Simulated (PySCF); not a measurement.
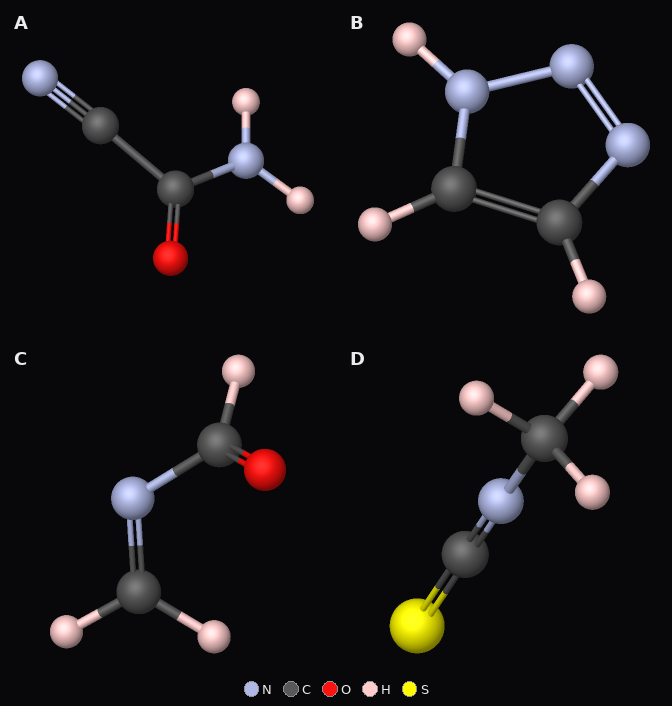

Simulated data, not a measurement (program: PySCF).

```xyz
7
charge 0, multiplicity 1
N     0.2862   -2.4087   -0.5642
C     0.3623   -1.2808   -0.3184
C     0.5268    0.1598   -0.0105
N    -0.6444    0.7856    0.2329
O     1.6195    0.6689    0.0081
H    -0.6196    1.7741    0.4512
H    -1.5307    0.3011    0.2009
```

### Which panel shows the molecule in this file?

A. The file holds C2H2N2O, `N#CC(N)=O`.

Cost: 4 timed runs behind this (inputs of 7 to 8 atoms) took 14 to 27 s of wall time each, on one thread of Arm Neoverse N1 or Arm Neoverse V1. The hosts were shared with other jobs.
